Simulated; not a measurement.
**Single-point calculation of PrPd$_{3}$ (part 1 of 2)**

System: PrPd$_{3}$ (4 atoms in the cell).
Method: DFT PBE+U, scalar-relativistic, plane waves, PAW, Ueff = 5 eV on Pr f, no spin polarisation.

It belongs to a series of runs on one base structure; here: no spin polarisation.

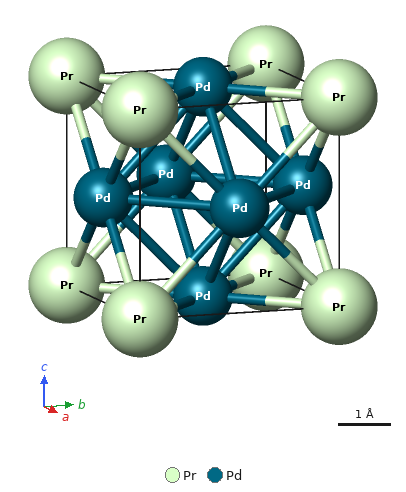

**Figure 1.** The input geometry (ball-and-stick view of the cell of the calculation, seen slightly off an axis). An atom can appear more than once, as a periodic image.

### The input
```yaml
crystal:
  lattice:
    - [4.1382967314, 0.0, 0.0]
    - [0.0, 4.1382967314, 0.0]
    - [0.0, 0.0, 4.1382967314]
  atoms:
    - { symbol: Pr, position: [0.0, 0.0, 0.0] }
    - { symbol: Pd, position: [0.0, 0.5, 0.5] }
    - { symbol: Pd, position: [0.5, 0.5, 0.0] }
    - { symbol: Pd, position: [0.5, 0.0, 0.5] }
basis:
  ecutwfc: 420
  ecutrho_ratio: 4
kpoints:
  mp_grid: { grid: [8, 8, 8] }
hamiltonian:
  xc: pbe
  hubbard: { sites: [{ species: Pr, l: f, u_eff: 5.0 }] }
scf:
  occupations: { method: gaussian, width: 0.05 }
output:
  forces: true
  stress: true
  eigenvalues: true
  populations: true
  hubbard: { sites: [{ species: Pr, l: f }] }
```

Run as:
```bash
dft run input.yaml --threads 4 --pin off --max-ram 9216MiB --backend cpu --events-out ev --progress --plain --runs-dir out
```

### Output
```
Pr: projections on atomic orbitals take those of the free atom [Kr 4d10] 4f3 5s2 5p6 5d0 6s2, of charge +0.00 (hamiltonian.pseudopotentials.projection_atoms); the dataset's partial waves leave at most 1.4e-3 of an orbital's norm unspanned inside its sphere
Pd: projections on atomic orbitals take those of the free atom [Ar 3d10] 4s2 4p6 4d10, of charge +0.00 (hamiltonian.pseudopotentials.projection_atoms); the dataset's partial waves leave at most 1.0e-5 of an orbital's norm unspanned inside its sphere
band count auto-derived: 43, from the close of a first SCF at 41 (N_el = 67.0; filled up to band 34; 41 by the electrons, moments and atoms)
Engine: dft, aarch64-unknown-linux-gnu
Pseudopotentials: kind: paw
Pseudopotential: Pr, paw, valence charge 13, recommended cutoff 420 eV (normal), Pr.paw
Pseudopotential: Pd, paw, valence charge 18, recommended cutoff 420 eV (normal), Pd.paw
Functional definition: PBE
  parameter kappa = 0.804
  parameter beta = 0.06672455060314922
  exchange = pbe_x(kappa = kappa, mu = beta*pi^2/3)
  correlation = pbe_c(beta = beta)
Crystal: 4 atoms, lattice volume = 70.870 Å³
Basis set: ecut = 420 eV, 1357 PW (Γ), exchange–correlation on 60×60×60 points (8 copies of the dense FFT grid, shifted against one another)
Bands: 41, of which v1, the nominal top of the filled ones, is band 34 counted from 1 (33 counted from 0)
Symmetry: 48 space group operations
Space group: Pm-3m (ITA 221), of the structure as read, at distance tolerance 4.1e-5 Å
k-points: 35 of 512
Non-local potential: Pr, projectors of the file, l = 0: 3, l = 1: 2, l = 2: 2, l = 3: 3
Non-local potential: Pd, projectors of the file, l = 0: 2, l = 1: 2, l = 2: 2, l = 3: 1
PAW form: soft (Blöchl's): semilocal exchange-correlation on the pseudo side does not see the compensation charge
PAW one-centre angular grid: Pr, 590 points (default); XC on 64 Gauss nodes
PAW one-centre angular grid: Pd, 590 points (default); XC on 64 Gauss nodes
Initial density: superposition of atomic densities (chi_scale 0.1, normalization cell, long waves kept (reshape's long-wave potential 0.00 eV rms))
Initial wavefunctions: pseudopotential atomic-orbital guess
Functional: x = pbe(κ = 0.804, μ = 0.2195149727645171), c = pbe(β = 0.06672455060314922)
SCF iter   1: F=—  HF=-27906.155684 eV  |F-HF|=—  |Δ(HF+E_count)|=         —  Δρ=1.28e0  dr2=1.84e3  ethr=3.10e-3  ⟨swp⟩=5.6  Hψ=4785  notcnv=0
preconditioner: auto → Kerker (q_TF=auto, 2.703 Å⁻¹)  [metal: Δε(μ)=0.020 eV  Ē_g=6.125 eV  σ=0.050 eV  W_gap=0.22  n_scr=26 (ndim 8)  ℏωp=28.2 eV  f_vac=0.000  D(μ)=10.33/eV (n_scr^D=170)]
SCF iter   2: F=—  HF=-28055.981090 eV  |F-HF|=—  |Δ(HF+E_count)|=    1.50e2  Δρ=6.98e-1  dr2=4.46e2  ethr=3.10e-3  ⟨swp⟩=11.7  Hψ=8394  notcnv=0  defer=77
preconditioner: auto → Resta (q_TF=auto, 2.703 Å⁻¹)  ε∞=4.7  [insulator: Δε(μ)=0.202 eV  Ē_g=15.027 eV  σ=0.050 eV  W_gap=0.83  n_scr=26 (ndim 8)  ℏωp=28.9 eV  f_vac=0.000  D(μ)=0.17/eV (n_scr^D=0)  ε∞_Penn≈4.7]
SCF iter   3: F=—  HF=-27939.967841 eV  |F-HF|=—  |Δ(HF+E_count)|=    1.16e2  Δρ=4.95e-1  dr2=2.13e2  ethr=3.10e-3  ⟨swp⟩=7.1  Hψ=5286  notcnv=0  defer=83
SCF iter   4: F=—  HF=-27865.469956 eV  |F-HF|=—  |Δ(HF+E_count)|=    7.45e1  Δρ=2.54e-1  dr2=6.50e1  ethr=3.10e-3  ⟨swp⟩=5.4  Hψ=4410  notcnv=0  defer=100
SCF iter   5: F=—  HF=-27857.289439 eV  |F-HF|=—  |Δ(HF+E_count)|=    8.18e0  Δρ=2.08e-1  dr2=4.38e1  ethr=3.10e-3  ⟨swp⟩=5.9  Hψ=3399  notcnv=0  defer=90
SCF iter   6: F=—  HF=-27871.247230 eV  |F-HF|=—  |Δ(HF+E_count)|=    1.40e1  Δρ=1.24e0  dr2=1.40e3  ethr=3.10e-3  ⟨swp⟩=6.1  Hψ=6346  notcnv=0  defer=47  recentre
SCF iter   7: F=—  HF=-27855.280911 eV  |F-HF|=—  |Δ(HF+E_count)|=    1.60e1  Δρ=1.96e-1  dr2=3.60e1  ethr=3.10e-3  ⟨swp⟩=7.6  Hψ=4265  notcnv=0  defer=75
SCF iter   8: F=—  HF=-27851.007593 eV  |F-HF|=—  |Δ(HF+E_count)|=    4.27e0  Δρ=2.65e-2  dr2=6.97e-1  ethr=3.10e-3  ⟨swp⟩=4.7  Hψ=3293  notcnv=0  defer=49
SCF iter   9: F=—  HF=-27851.957683 eV  |F-HF|=—  |Δ(HF+E_count)|=   9.50e-1  Δρ=1.52e-1  dr2=2.08e1  ethr=1.04e-3  ⟨swp⟩=3.9  Hψ=3194  notcnv=0  defer=3  recentre
SCF iter  10: F=—  HF=-27851.186631 eV  |F-HF|=—  |Δ(HF+E_count)|=   7.71e-1  Δρ=4.52e-2  dr2=2.05e0  ethr=1.04e-3  ⟨swp⟩=4.5  Hψ=3898  notcnv=0  defer=12
SCF iter  11: F=—  HF=-27851.018642 eV  |F-HF|=—  |Δ(HF+E_count)|=   1.68e-1  Δρ=2.08e-2  dr2=4.47e-1  ethr=1.04e-3  ⟨swp⟩=2.8  Hψ=1837  notcnv=1  defer=5
SCF iter  12: F=—  HF=-27851.323980 eV  |F-HF|=—  |Δ(HF+E_count)|=   3.05e-1  Δρ=6.43e-2  dr2=3.48e0  ethr=6.68e-4  ⟨swp⟩=3.3  Hψ=2620  notcnv=0  defer=5  recentre
SCF iter  13: F=—  HF=-27851.127767 eV  |F-HF|=—  |Δ(HF+E_count)|=   1.96e-1  Δρ=5.07e-2  dr2=2.22e0  ethr=6.68e-4  ⟨swp⟩=2.1  Hψ=1799  notcnv=0  defer=5
SCF iter  14: F=—  HF=-27850.996694 eV  |F-HF|=—  |Δ(HF+E_count)|=   1.31e-1  Δρ=3.98e-3  dr2=1.24e-2  ethr=6.68e-4  ⟨swp⟩=2.6  Hψ=2261  notcnv=0  defer=5
SCF iter  15: F=—  HF=-27850.996439 eV  |F-HF|=—  |Δ(HF+E_count)|=   2.55e-4  Δρ=1.40e-3  dr2=3.15e-4  ethr=1.85e-5  ⟨swp⟩=2.3  Hψ=1906  notcnv=0  defer=7
SCF iter  16: F=—  HF=-27850.996041 eV  |F-HF|=—  |Δ(HF+E_count)|=   3.98e-4  Δρ=1.12e-3  dr2=8.39e-4  ethr=4.70e-7  ⟨swp⟩=2.1  Hψ=1691  notcnv=0  defer=6
SCF iter  17: F=—  HF=-27850.996126 eV  |F-HF|=—  |Δ(HF+E_count)|=   8.51e-5  Δρ=1.52e-3  dr2=1.95e-3  ethr=4.70e-7  ⟨swp⟩=2.1  Hψ=2400  notcnv=0  defer=6
SCF iter  18: F=—  HF=-27850.996015 eV  |F-HF|=—  |Δ(HF+E_count)|=   1.11e-4  Δρ=7.81e-4  dr2=5.37e-4  ethr=4.70e-7  ⟨swp⟩=1.5  Hψ=1476  notcnv=0  defer=6
SCF iter  19: F=—  HF=-27850.995969 eV  |F-HF|=—  |Δ(HF+E_count)|=   4.59e-5  Δρ=1.90e-4  dr2=2.99e-5  ethr=4.70e-7  ⟨swp⟩=1.3  Hψ=1465  notcnv=0  defer=6
SCF iter  20: F=—  HF=-27850.995972 eV  |F-HF|=—  |Δ(HF+E_count)|=   3.22e-6  Δρ=1.38e-5  dr2=5.29e-8  ethr=1.49e-10  ⟨swp⟩=7.5  Hψ=7515  notcnv=0
SCF iter  21: F=—  HF=-27850.995972 eV  |F-HF|=—  |Δ(HF+E_count)|=   1.88e-7  Δρ=2.66e-5  dr2=1.54e-7  ethr=7.89e-11  ⟨swp⟩=5.1  Hψ=5243  notcnv=0  recentre
SCF iter  22: F=—  HF=-27850.995972 eV  |F-HF|=—  |Δ(HF+E_count)|=   1.19e-7  Δρ=3.28e-5  dr2=1.49e-7  ethr=7.89e-11  ⟨swp⟩=2.0  Hψ=2102  notcnv=0
SCF iter  23: F=-27850.995972 eV  HF=-27850.995972 eV  |F-HF|=2.77e-9  |Δ(HF+E_count)|=   3.22e-7  Δρ=2.69e-6  dr2=2.80e-9  ethr=7.89e-11  ⟨swp⟩=2.1  Hψ=3833  notcnv=0
SCF 1, on 41 bands, converged in 23 iterations: F = -27850.995972 eV; the run's SCF on all bands comes behind
  greatest PAW one-centre occupation: 0.999 electrons in one spin orbital (limit 2), on the Pd atom at site 3 (counted from 0), in its partial waves of l = 0
Following the negative reading down, search 1: the free energy F (with its fill's electron-count term) along its direction. At the converged state itself: F - F(close) = +0.000e0 eV
  point 1 (+, 4.0e-4 eV away): F - F(close) = -2.888e-2 eV
  point 2 (+, 1.6e-3 eV away): F - F(close) = -8.943e-2 eV
  point 3 (+, 6.4e-3 eV away): F - F(close) = -2.052e-1 eV
  point 4 (+, 2.6e-2 eV away): F - F(close) = -3.002e-1 eV
  point 5 (+, 1.0e-1 eV away): F - F(close) = -1.102e-1 eV
  point 6 (-, 1.6e-3 eV away): F - F(close) = -1.446e-1 eV
  point 7 (-, 6.4e-3 eV away): F - F(close) = -3.053e-1 eV
  point 8 (-, 2.6e-2 eV away): F - F(close) = -3.458e-1 eV
  point 9 (-, 1.0e-1 eV away): F - F(close) = -3.637e-1 eV
  point 10 (-, 4.1e-1 eV away): F - F(close) = -3.038e-1 eV
Initial density: handed on by an earlier stage of this run
Initial wavefunctions: those handed on with the density
iter 1 solved again at ethr=1.65e-3 eV; its pass at ethr=3.10e-3 eV (dr2=1.11e0 eV) is discarded
SCF iter   1: F=—  HF=-27851.510913 eV  |F-HF|=—  |Δ(HF+E_count)|=         —  Δρ=3.45e-2  dr2=1.10e0  ethr=1.65e-3  ⟨swp⟩=1.0  Hψ=5172  notcnv=0
preconditioner: auto → Kerker (q_TF=auto, 2.703 Å⁻¹)  [metal: Δε(μ)=0.010 eV  Ē_g=6.472 eV  σ=0.050 eV  W_gap=0.12  n_scr=26 (ndim 8)  ℏωp=28.2 eV  f_vac=0.000  D(μ)=24.25/eV (n_scr^D=586)]
SCF iter   2: F=—  HF=-27851.687451 eV  |F-HF|=—  |Δ(HF+E_count)|=   1.77e-1  Δρ=8.43e-2  dr2=6.16e0  ethr=1.64e-3  ⟨swp⟩=3.6  Hψ=3605  notcnv=0  defer=12  recentre
SCF iter   3: F=—  HF=-27851.409294 eV  |F-HF|=—  |Δ(HF+E_count)|=   2.78e-1  Δρ=9.29e-3  dr2=9.36e-2  ethr=1.64e-3  ⟨swp⟩=3.0  Hψ=2663  notcnv=0  defer=33
SCF iter   4: F=—  HF=-27851.409451 eV  |F-HF|=—  |Δ(HF+E_count)|=   1.57e-4  Δρ=9.19e-3  dr2=5.97e-2  ethr=1.40e-4  ⟨swp⟩=2.1  Hψ=1833  notcnv=0  defer=38
SCF iter   5: F=—  HF=-27851.406459 eV  |F-HF|=—  |Δ(HF+E_count)|=   2.99e-3  Δρ=3.12e-3  dr2=7.85e-3  ethr=8.92e-5  ⟨swp⟩=2.1  Hψ=1654  notcnv=0  defer=39
SCF iter   6: F=—  HF=-27851.406256 eV  |F-HF|=—  |Δ(HF+E_count)|=   2.04e-4  Δρ=2.00e-3  dr2=3.56e-3  ethr=1.17e-5  ⟨swp⟩=2.0  Hψ=1604  notcnv=0  defer=39
SCF iter   7: F=—  HF=-27851.406078 eV  |F-HF|=—  |Δ(HF+E_count)|=   1.77e-4  Δρ=1.07e-3  dr2=1.01e-3  ethr=5.31e-6  ⟨swp⟩=1.8  Hψ=1465  notcnv=0  defer=39
SCF iter   8: F=—  HF=-27851.406008 eV  |F-HF|=—  |Δ(HF+E_count)|=   7.08e-5  Δρ=2.62e-4  dr2=6.26e-5  ethr=1.51e-6  ⟨swp⟩=1.3  Hψ=1429  notcnv=0  defer=39
SCF iter   9: F=—  HF=-27851.406001 eV  |F-HF|=—  |Δ(HF+E_count)|=   6.16e-6  Δρ=7.70e-5  dr2=5.55e-6  ethr=9.34e-8  ⟨swp⟩=1.1  Hψ=1429  notcnv=0  defer=39
SCF iter  10: F=-27851.406001 eV  HF=-27851.406001 eV  |F-HF|=4.00e-8  |Δ(HF+E_count)|=   3.35e-7  Δρ=7.07e-6  dr2=4.57e-8  ethr=1.49e-10  ⟨swp⟩=7.9  Hψ=6179  notcnv=0
SCF 2, on 41 bands, converged in 10 iterations: F = -27851.406001 eV; the run's SCF on all bands comes behind
  greatest PAW one-centre occupation: 0.999 electrons in one spin orbital (limit 2), on the Pd atom at site 2 (counted from 0), in its partial waves of l = 0
The SCF behind sets out from the state of the SCF that stage 1 started: 0.41 eV lower in free energy than the state whose close was followed first; 23 iterations were spent on what was left
The result of the SCF on 41 bands, without a stress, told ahead of the SCF on all bands, whose result is the run's:
SCF converged after 10 iterations
Free energy (F): -27851.406001 eV
Harris-Foulkes:  -27851.406001 eV  (|F-HF|=4.00e-8)
Internal energy: -27851.373447 eV  (E = F + TS)
E sigma→0 (E₀):  -27851.389724 eV
Entropy (-TS):   -0.032554 eV (-8.138 meV/atom)
Fermi energy:    18.695398 eV
```

The PBE+U single point behind this (4 atoms in its input) took 17 s of wall time on 4 threads of Arm Neoverse V1, with a peak memory of 0.52 GiB. The host was shared with other jobs. The program was a development build.
